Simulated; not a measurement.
**CH8BP: molecular dynamics (part 1 of 4)**

CH8BP, computed with RHF/cc-pVDZ.

It belongs to a series of runs on one base structure; here: dynamics from the highest image of the converged band. Figures and captions count atoms from 1; the log counts them from 0 in places.

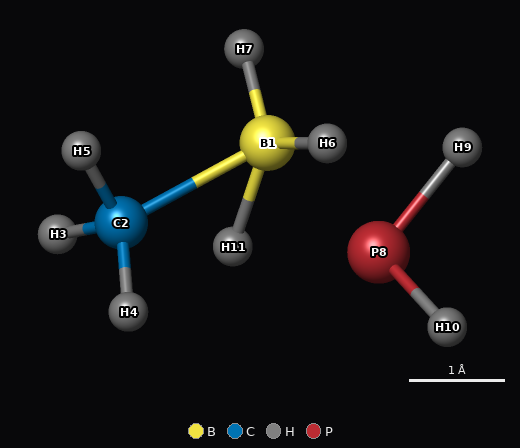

Fig. 1: The structure as given in the input (ball-and-stick view, seen at a tilt; atoms are numbered from 1 in the order of the input). Bond lengths as drawn: B–C 1.78 Å, B–H 1.19 to 1.27 Å, C–H 1.09 Å and H–P 1.41 to 1.42 Å.

### Input
```yaml
crystal:
  periodic: [false, false, false]
  atoms:
    - { symbol: B, position_ang: [-0.080066, -0.447475, 0.405895] }
    - { symbol: C, position_ang: [-0.004151, 0.188116, 2.065011] }
    - { symbol: H, position_ang: [-0.890489, 0.059116, 2.686951] }
    - { symbol: H, position_ang: [0.887691, -0.081137, 2.630604] }
    - { symbol: H, position_ang: [0.066294, 1.237734, 1.783783] }
    - { symbol: H, position_ang: [0.982315, -0.27556, -0.109625] }
    - { symbol: H, position_ang: [-1.118624, -0.087543, -0.068314] }
    - { symbol: P, position_ang: [-0.396309, -2.631119, 0.491303] }
    - { symbol: H, position_ang: [-0.552656, -2.538699, -0.908326] }
    - { symbol: H, position_ang: [0.969542, -3.004598, 0.467003] }
    - { symbol: H, position_ang: [-0.182047, -1.137532, 1.470416] }
basis:
  gaussian: { orbitals: cc-pVDZ }
hamiltonian:
  xc: hf
md:
  timestep: 0.5
  n_steps: 200
  ensemble: nve
  temperature: 300.0
  initial_velocities: maxwell_boltzmann
  seed: 11017
```

Run on 1 thread of Arm Neoverse V2, 24 GiB of memory available, shared host.

Launch command:
```bash
dft run input.yaml --threads 1 --pin off --max-ram 2048MiB --backend cpu --events-out ev --progress --plain --runs-dir out
```

### What the program printed
```
Engine: dft, aarch64-unknown-linux-gnu
Functional definition: HF
  exchange = exact_x
  correlation = 0
929 factors; integrals over basis functions are off by at most 5.8e-4 eV
mean field evaluation 1: about -11095.9094 eV, gradient 2.2e1 eV
mean field evaluation 2: about -11096.0018 eV, gradient 2.2e1 eV
mean field evaluation 4: about -11097.8238 eV, gradient 2.9e0 eV
mean field evaluation 8: about -11097.8592 eV, gradient 1.0e-1 eV
mean field -11097.85924926 eV, -407.8388050112 hartree, gradient 2.1e-5 eV, S^2 0.000000; 0 other end points of the search recorded, 0 dependent functions left out
the calculation of the forces begins
reference -11097.85924926 eV, -407.8388050112 hartree; 17, 17 occupied and 69, 69 virtual orbitals, 929 factors
md step     0: t =     0.00 fs  T =   300.0 K  F+E_penalty+E_count = -11097.85924926 eV  E_kin = 0.349002 eV  conserved = -11097.51024726 eV  (33 SCF iters)
these checks for a lower state are left out or cut short: starts, cluster_reference, orbital_swaps, neighbouring_geometries, increment
929 factors; integrals over basis functions are off by at most 5.8e-4 eV
mean field evaluation 16: about -11097.8535 eV, gradient 6.4e-4 eV
mean field -11097.85347969 eV, -407.8385929835 hartree, gradient 2.7e-5 eV, S^2 0.000000; 0 other end points of the search recorded, 0 dependent functions left out
the calculation of the forces begins
reference -11097.85347969 eV, -407.8385929835 hartree; 17, 17 occupied and 69, 69 virtual orbitals, 929 factors
md step     1: t =     0.50 fs  T =   295.1 K  F+E_penalty+E_count = -11097.85347969 eV  E_kin = 0.343318 eV  conserved = -11097.51016168 eV  (32 SCF iters)
[... from here on the SCF iterations and repeated set-up lines of each step are left out, up to the last step ...]
md step     2: t =     1.00 fs  T =   281.5 K  F+E_penalty+E_count = -11097.83736287 eV  E_kin = 0.327433 eV  conserved = -11097.50992982 eV  (32 SCF iters)
md step     3: t =     1.50 fs  T =   262.1 K  F+E_penalty+E_count = -11097.81450076 eV  E_kin = 0.304877 eV  conserved = -11097.50962379 eV  (32 SCF iters)
md step     4: t =     2.00 fs  T =   240.9 K  F+E_penalty+E_count = -11097.78963616 eV  E_kin = 0.280288 eV  conserved = -11097.50934806 eV  (32 SCF iters)
md step     5: t =     2.50 fs  T =   221.7 K  F+E_penalty+E_count = -11097.76705336 eV  E_kin = 0.257861 eV  conserved = -11097.50919235 eV  (32 SCF iters)
md step     6: t =     3.00 fs  T =   206.3 K  F+E_penalty+E_count = -11097.74921144 eV  E_kin = 0.240024 eV  conserved = -11097.50918739 eV  (32 SCF iters)
md step     7: t =     3.50 fs  T =   195.1 K  F+E_penalty+E_count = -11097.73626694 eV  E_kin = 0.226973 eV  conserved = -11097.50929387 eV  (33 SCF iters)
md step     8: t =     4.00 fs  T =   186.7 K  F+E_penalty+E_count = -11097.72664993 eV  E_kin = 0.217218 eV  conserved = -11097.50943207 eV  (33 SCF iters)
md step     9: t =     4.50 fs  T =   179.4 K  F+E_penalty+E_count = -11097.71827064 eV  E_kin = 0.208745 eV  conserved = -11097.50952542 eV  (32 SCF iters)
md step    10: t =     5.00 fs  T =   172.1 K  F+E_penalty+E_count = -11097.70969817 eV  E_kin = 0.200166 eV  conserved = -11097.50953178 eV  (32 SCF iters)
md step    11: t =     5.50 fs  T =   164.5 K  F+E_penalty+E_count = -11097.70083283 eV  E_kin = 0.191383 eV  conserved = -11097.50944982 eV  (32 SCF iters)
md step    12: t =     6.00 fs  T =   157.9 K  F+E_penalty+E_count = -11097.69294989 eV  E_kin = 0.183641 eV  conserved = -11097.50930909 eV  (32 SCF iters)
md step    13: t =     6.50 fs  T =   154.0 K  F+E_penalty+E_count = -11097.68825152 eV  E_kin = 0.179097 eV  conserved = -11097.50915440 eV  (33 SCF iters)
md step    14: t =     7.00 fs  T =   154.8 K  F+E_penalty+E_count = -11097.68916421 eV  E_kin = 0.180133 eV  conserved = -11097.50903163 eV  (32 SCF iters)
md step    15: t =     7.50 fs  T =   162.2 K  F+E_penalty+E_count = -11097.69761894 eV  E_kin = 0.188644 eV  conserved = -11097.50897461 eV  (32 SCF iters)
md step    16: t =     8.00 fs  T =   176.7 K  F+E_penalty+E_count = -11097.71452017 eV  E_kin = 0.205523 eV  conserved = -11097.50899673 eV  (32 SCF iters)
md step    17: t =     8.50 fs  T =   198.1 K  F+E_penalty+E_count = -11097.73954321 eV  E_kin = 0.230456 eV  conserved = -11097.50908734 eV  (32 SCF iters)
md step    18: t =     9.00 fs  T =   225.3 K  F+E_penalty+E_count = -11097.77131014 eV  E_kin = 0.262094 eV  conserved = -11097.50921612 eV  (31 SCF iters)
md step    19: t =     9.50 fs  T =   256.6 K  F+E_penalty+E_count = -11097.80788395 eV  E_kin = 0.298542 eV  conserved = -11097.50934188 eV  (31 SCF iters)
md step    20: t =    10.00 fs  T =   290.5 K  F+E_penalty+E_count = -11097.84743072 eV  E_kin = 0.338004 eV  conserved = -11097.50942678 eV  (34 SCF iters)
md step    21: t =    10.50 fs  T =   326.1 K  F+E_penalty+E_count = -11097.88882045 eV  E_kin = 0.379366 eV  conserved = -11097.50945436 eV  (31 SCF iters)
md step    22: t =    11.00 fs  T =   363.1 K  F+E_penalty+E_count = -11097.93188532 eV  E_kin = 0.422439 eV  conserved = -11097.50944586 eV  (31 SCF iters)
md step    23: t =    11.50 fs  T =   402.0 K  F+E_penalty+E_count = -11097.97709170 eV  E_kin = 0.467628 eV  conserved = -11097.50946390 eV  (31 SCF iters)
md step    24: t =    12.00 fs  T =   442.7 K  F+E_penalty+E_count = -11098.02460191 eV  E_kin = 0.515015 eV  conserved = -11097.50958685 eV  (31 SCF iters)
md step    25: t =    12.50 fs  T =   484.2 K  F+E_penalty+E_count = -11098.07312722 eV  E_kin = 0.563271 eV  conserved = -11097.50985633 eV  (31 SCF iters)
md step    26: t =    13.00 fs  T =   523.6 K  F+E_penalty+E_count = -11098.11935988 eV  E_kin = 0.609136 eV  conserved = -11097.51022342 eV  (30 SCF iters)
md step    27: t =    13.50 fs  T =   557.2 K  F+E_penalty+E_count = -11098.15875286 eV  E_kin = 0.648217 eV  conserved = -11097.51053624 eV  (31 SCF iters)
md step    28: t =    14.00 fs  T =   582.1 K  F+E_penalty+E_count = -11098.18778266 eV  E_kin = 0.677185 eV  conserved = -11097.51059732 eV  (31 SCF iters)
md step    29: t =    14.50 fs  T =   598.7 K  F+E_penalty+E_count = -11098.20679301 eV  E_kin = 0.696509 eV  conserved = -11097.51028406 eV  (31 SCF iters)
md step    30: t =    15.00 fs  T =   612.0 K  F+E_penalty+E_count = -11098.22161890 eV  E_kin = 0.711943 eV  conserved = -11097.50967565 eV  (31 SCF iters)
md step    31: t =    15.50 fs  T =   630.2 K  F+E_penalty+E_count = -11098.24219555 eV  E_kin = 0.733121 eV  conserved = -11097.50907492 eV  (30 SCF iters)
md step    32: t =    16.00 fs  T =   661.1 K  F+E_penalty+E_count = -11098.27797328 eV  E_kin = 0.769132 eV  conserved = -11097.50884089 eV  (30 SCF iters)
md step    33: t =    16.50 fs  T =   707.9 K  F+E_penalty+E_count = -11098.33264119 eV  E_kin = 0.823515 eV  conserved = -11097.50912634 eV  (30 SCF iters)
md step    34: t =    17.00 fs  T =   766.9 K  F+E_penalty+E_count = -11098.40189542 eV  E_kin = 0.892127 eV  conserved = -11097.50976839 eV  (31 SCF iters)
md step    35: t =    17.50 fs  T =   829.8 K  F+E_penalty+E_count = -11098.47579613 eV  E_kin = 0.965354 eV  conserved = -11097.51044173 eV  (31 SCF iters)
md step    36: t =    18.00 fs  T =   887.7 K  F+E_penalty+E_count = -11098.54360540 eV  E_kin = 1.032714 eV  conserved = -11097.51089115 eV  (30 SCF iters)
md step    37: t =    18.50 fs  T =   934.1 K  F+E_penalty+E_count = -11098.59776625 eV  E_kin = 1.086734 eV  conserved = -11097.51103252 eV  (30 SCF iters)
md step    38: t =    19.00 fs  T =   966.6 K  F+E_penalty+E_count = -11098.63542533 eV  E_kin = 1.124519 eV  conserved = -11097.51090604 eV  (30 SCF iters)
md step    39: t =    19.50 fs  T =   986.3 K  F+E_penalty+E_count = -11098.65801341 eV  E_kin = 1.147419 eV  conserved = -11097.51059452 eV  (31 SCF iters)
md step    40: t =    20.00 fs  T =   997.0 K  F+E_penalty+E_count = -11098.67003664 eV  E_kin = 1.159856 eV  conserved = -11097.51018057 eV  (31 SCF iters)
md step    41: t =    20.50 fs  T =  1004.0 K  F+E_penalty+E_count = -11098.67776209 eV  E_kin = 1.168019 eV  conserved = -11097.50974304 eV  (31 SCF iters)
md step    42: t =    21.00 fs  T =  1013.1 K  F+E_penalty+E_count = -11098.68791548 eV  E_kin = 1.178550 eV  conserved = -11097.50936560 eV  (31 SCF iters)
md step    43: t =    21.50 fs  T =  1029.1 K  F+E_penalty+E_count = -11098.70631843 eV  E_kin = 1.197185 eV  conserved = -11097.50913370 eV  (33 SCF iters)
md step    44: t =    22.00 fs  T =  1055.1 K  F+E_penalty+E_count = -11098.73653082 eV  E_kin = 1.227414 eV  conserved = -11097.50911697 eV  (31 SCF iters)
md step    45: t =    22.50 fs  T =  1091.2 K  F+E_penalty+E_count = -11098.77877872 eV  E_kin = 1.269435 eV  conserved = -11097.50934363 eV  (31 SCF iters)
md step    46: t =    23.00 fs  T =  1134.5 K  F+E_penalty+E_count = -11098.82955902 eV  E_kin = 1.319780 eV  conserved = -11097.50977927 eV  (31 SCF iters)
md step    47: t =    23.50 fs  T =  1179.3 K  F+E_penalty+E_count = -11098.88225417 eV  E_kin = 1.371941 eV  conserved = -11097.51031322 eV  (31 SCF iters)
md step    48: t =    24.00 fs  T =  1219.1 K  F+E_penalty+E_count = -11098.92893804 eV  E_kin = 1.418177 eV  conserved = -11097.51076141 eV  (31 SCF iters)
md step    49: t =    24.50 fs  T =  1248.5 K  F+E_penalty+E_count = -11098.96328454 eV  E_kin = 1.452385 eV  conserved = -11097.51089983 eV  (31 SCF iters)
md step    50: t =    25.00 fs  T =  1266.5 K  F+E_penalty+E_count = -11098.98395361 eV  E_kin = 1.473391 eV  conserved = -11097.51056298 eV  (31 SCF iters)
md step    51: t =    25.50 fs  T =  1278.3 K  F+E_penalty+E_count = -11098.99688274 eV  E_kin = 1.487082 eV  conserved = -11097.50980043 eV  (31 SCF iters)
md step    52: t =    26.00 fs  T =  1293.9 K  F+E_penalty+E_count = -11099.01421183 eV  E_kin = 1.505241 eV  conserved = -11097.50897065 eV  (31 SCF iters)
md step    53: t =    26.50 fs  T =  1323.9 K  F+E_penalty+E_count = -11099.04870726 eV  E_kin = 1.540122 eV  conserved = -11097.50858499 eV  (31 SCF iters)
md step    54: t =    27.00 fs  T =  1373.0 K  F+E_penalty+E_count = -11099.10616722 eV  E_kin = 1.597239 eV  conserved = -11097.50892825 eV  (32 SCF iters)
md step    55: t =    27.50 fs  T =  1436.8 K  F+E_penalty+E_count = -11099.18127441 eV  E_kin = 1.671460 eV  conserved = -11097.50981404 eV  (32 SCF iters)
md step    56: t =    28.00 fs  T =  1503.9 K  F+E_penalty+E_count = -11099.26030696 eV  E_kin = 1.749550 eV  conserved = -11097.51075694 eV  (32 SCF iters)
md step    57: t =    28.50 fs  T =  1561.9 K  F+E_penalty+E_count = -11099.32832807 eV  E_kin = 1.816980 eV  conserved = -11097.51134783 eV  (33 SCF iters)
md step    58: t =    29.00 fs  T =  1602.3 K  F+E_penalty+E_count = -11099.37550550 eV  E_kin = 1.864053 eV  conserved = -11097.51145258 eV  (32 SCF iters)
md step    59: t =    29.50 fs  T =  1623.2 K  F+E_penalty+E_count = -11099.39947399 eV  E_kin = 1.888314 eV  conserved = -11097.51115992 eV  (33 SCF iters)
md step    60: t =    30.00 fs  T =  1627.7 K  F+E_penalty+E_count = -11099.40423442 eV  E_kin = 1.893588 eV  conserved = -11097.51064605 eV  (33 SCF iters)
md step    61: t =    30.50 fs  T =  1622.4 K  F+E_penalty+E_count = -11099.39751008 eV  E_kin = 1.887426 eV  conserved = -11097.51008389 eV  (32 SCF iters)
md step    62: t =    31.00 fs  T =  1614.6 K  F+E_penalty+E_count = -11099.38799383 eV  E_kin = 1.878383 eV  conserved = -11097.50961111 eV  (33 SCF iters)
md step    63: t =    31.50 fs  T =  1610.7 K  F+E_penalty+E_count = -11099.38308490 eV  E_kin = 1.873761 eV  conserved = -11097.50932407 eV  (33 SCF iters)
md step    64: t =    32.00 fs  T =  1614.3 K  F+E_penalty+E_count = -11099.38728499 eV  E_kin = 1.878009 eV  conserved = -11097.50927556 eV  (35 SCF iters)
md step    65: t =    32.50 fs  T =  1626.2 K  F+E_penalty+E_count = -11099.40132434 eV  E_kin = 1.891853 eV  conserved = -11097.50947152 eV  (33 SCF iters)
md step    66: t =    33.00 fs  T =  1643.7 K  F+E_penalty+E_count = -11099.42208334 eV  E_kin = 1.912217 eV  conserved = -11097.50986670 eV  (31 SCF iters)
md step    67: t =    33.50 fs  T =  1661.6 K  F+E_penalty+E_count = -11099.44337759 eV  E_kin = 1.933020 eV  conserved = -11097.51035744 eV  (31 SCF iters)
md step    68: t =    34.00 fs  T =  1673.6 K  F+E_penalty+E_count = -11099.45770103 eV  E_kin = 1.946928 eV  conserved = -11097.51077318 eV  (32 SCF iters)
md step    69: t =    34.50 fs  T =  1674.6 K  F+E_penalty+E_count = -11099.45898401 eV  E_kin = 1.948093 eV  conserved = -11097.51089131 eV  (32 SCF iters)
md step    70: t =    35.00 fs  T =  1663.7 K  F+E_penalty+E_count = -11099.44601821 eV  E_kin = 1.935499 eV  conserved = -11097.51051887 eV  (31 SCF iters)
md step    71: t =    35.50 fs  T =  1646.6 K  F+E_penalty+E_count = -11099.42519295 eV  E_kin = 1.915535 eV  conserved = -11097.50965818 eV  (31 SCF iters)
md step    72: t =    36.00 fs  T =  1634.5 K  F+E_penalty+E_count = -11099.41010562 eV  E_kin = 1.901459 eV  conserved = -11097.50864654 eV  (32 SCF iters)
md step    73: t =    36.50 fs  T =  1640.3 K  F+E_penalty+E_count = -11099.41624169 eV  E_kin = 1.908192 eV  conserved = -11097.50804924 eV  (32 SCF iters)
md step    74: t =    37.00 fs  T =  1671.3 K  F+E_penalty+E_count = -11099.45257176 eV  E_kin = 1.944317 eV  conserved = -11097.50825444 eV  (33 SCF iters)
md step    75: t =    37.50 fs  T =  1725.0 K  F+E_penalty+E_count = -11099.51591607 eV  E_kin = 2.006780 eV  conserved = -11097.50913637 eV  (33 SCF iters)
md step    76: t =    38.00 fs  T =  1790.2 K  F+E_penalty+E_count = -11099.59276515 eV  E_kin = 2.082587 eV  conserved = -11097.51017813 eV  (31 SCF iters)
md step    77: t =    38.50 fs  T =  1853.3 K  F+E_penalty+E_count = -11099.66686281 eV  E_kin = 2.155966 eV  conserved = -11097.51089697 eV  (32 SCF iters)
md step    78: t =    39.00 fs  T =  1904.4 K  F+E_penalty+E_count = -11099.72655255 eV  E_kin = 2.215440 eV  conserved = -11097.51111272 eV  (31 SCF iters)
md step    79: t =    39.50 fs  T =  1940.0 K  F+E_penalty+E_count = -11099.76782620 eV  E_kin = 2.256913 eV  conserved = -11097.51091294 eV  (32 SCF iters)
md step    80: t =    40.00 fs  T =  1962.3 K  F+E_penalty+E_count = -11099.79328300 eV  E_kin = 2.282790 eV  conserved = -11097.51049345 eV  (31 SCF iters)
md step    81: t =    40.50 fs  T =  1976.4 K  F+E_penalty+E_count = -11099.80922977 eV  E_kin = 2.299189 eV  conserved = -11097.51004124 eV  (31 SCF iters)
md step    82: t =    41.00 fs  T =  1988.3 K  F+E_penalty+E_count = -11099.82273943 eV  E_kin = 2.313050 eV  conserved = -11097.50968904 eV  (31 SCF iters)
md step    83: t =    41.50 fs  T =  2002.8 K  F+E_penalty+E_count = -11099.83946647 eV  E_kin = 2.329955 eV  conserved = -11097.50951108 eV  (32 SCF iters)
md step    84: t =    42.00 fs  T =  2022.5 K  F+E_penalty+E_count = -11099.86237489 eV  E_kin = 2.352844 eV  conserved = -11097.50953093 eV  (32 SCF iters)
md step    85: t =    42.50 fs  T =  2047.2 K  F+E_penalty+E_count = -11099.89128391 eV  E_kin = 2.381548 eV  conserved = -11097.50973543 eV  (31 SCF iters)
md step    86: t =    43.00 fs  T =  2074.2 K  F+E_penalty+E_count = -11099.92304372 eV  E_kin = 2.412959 eV  conserved = -11097.51008497 eV  (31 SCF iters)
md step    87: t =    43.50 fs  T =  2098.8 K  F+E_penalty+E_count = -11099.95218679 eV  E_kin = 2.441672 eV  conserved = -11097.51051441 eV  (34 SCF iters)
md step    88: t =    44.00 fs  T =  2115.6 K  F+E_penalty+E_count = -11099.97204115 eV  E_kin = 2.461121 eV  conserved = -11097.51092021 eV  (31 SCF iters)
md step    89: t =    44.50 fs  T =  2119.2 K  F+E_penalty+E_count = -11099.97645182 eV  E_kin = 2.465300 eV  conserved = -11097.51115209 eV  (31 SCF iters)
md step    90: t =    45.00 fs  T =  2107.0 K  F+E_penalty+E_count = -11099.96215505 eV  E_kin = 2.451111 eV  conserved = -11097.51104359 eV  (31 SCF iters)
md step    91: t =    45.50 fs  T =  2080.8 K  F+E_penalty+E_count = -11099.93124482 eV  E_kin = 2.420733 eV  conserved = -11097.51051158 eV  (31 SCF iters)
md step    92: t =    46.00 fs  T =  2048.0 K  F+E_penalty+E_count = -11099.89220755 eV  E_kin = 2.382519 eV  conserved = -11097.50968833 eV  (31 SCF iters)
md step    93: t =    46.50 fs  T =  2019.0 K  F+E_penalty+E_count = -11099.85768738 eV  E_kin = 2.348742 eV  conserved = -11097.50894542 eV  (32 SCF iters)
md step    94: t =    47.00 fs  T =  2003.0 K  F+E_penalty+E_count = -11099.83884957 eV  E_kin = 2.330164 eV  conserved = -11097.50868528 eV  (31 SCF iters)
md step    95: t =    47.50 fs  T =  2003.2 K  F+E_penalty+E_count = -11099.83947325 eV  E_kin = 2.330448 eV  conserved = -11097.50902525 eV  (31 SCF iters)
md step    96: t =    48.00 fs  T =  2015.4 K  F+E_penalty+E_count = -11099.85424210 eV  E_kin = 2.344538 eV  conserved = -11097.50970429 eV  (32 SCF iters)
md step    97: t =    48.50 fs  T =  2030.6 K  F+E_penalty+E_count = -11099.87254842 eV  E_kin = 2.362234 eV  conserved = -11097.51031420 eV  (31 SCF iters)
md step    98: t =    49.00 fs  T =  2040.7 K  F+E_penalty+E_count = -11099.88458092 eV  E_kin = 2.373992 eV  conserved = -11097.51058909 eV  (31 SCF iters)
md step    99: t =    49.50 fs  T =  2041.5 K  F+E_penalty+E_count = -11099.88550679 eV  E_kin = 2.375009 eV  conserved = -11097.51049815 eV  (31 SCF iters)
md step   100: t =    50.00 fs  T =  2033.8 K  F+E_penalty+E_count = -11099.87619553 eV  E_kin = 2.366031 eV  conserved = -11097.51016458 eV  (31 SCF iters)
md step   101: t =    50.50 fs  T =  2021.5 K  F+E_penalty+E_count = -11099.86149399 eV  E_kin = 2.351739 eV  conserved = -11097.50975468 eV  (31 SCF iters)
md step   102: t =    51.00 fs  T =  2010.0 K  F+E_penalty+E_count = -11099.84768445 eV  E_kin = 2.338274 eV  conserved = -11097.50941002 eV  (31 SCF iters)
md step   103: t =    51.50 fs  T =  2003.7 K  F+E_penalty+E_count = -11099.84022429 eV  E_kin = 2.331004 eV  conserved = -11097.50922004 eV  (31 SCF iters)
md step   104: t =    52.00 fs  T =  2005.5 K  F+E_penalty+E_count = -11099.84226029 eV  E_kin = 2.333042 eV  conserved = -11097.50921783 eV  (31 SCF iters)
md step   105: t =    52.50 fs  T =  2015.4 K  F+E_penalty+E_count = -11099.85402403 eV  E_kin = 2.344633 eV  conserved = -11097.50939149 eV  (32 SCF iters)
md step   106: t =    53.00 fs  T =  2031.4 K  F+E_penalty+E_count = -11099.87295821 eV  E_kin = 2.363255 eV  conserved = -11097.50970319 eV  (32 SCF iters)
```

Run time: the run behind this (11 atoms in its input) took 3.9 min of wall time on one thread of Arm Neoverse V2. The machine was shared, and the program was a development build.
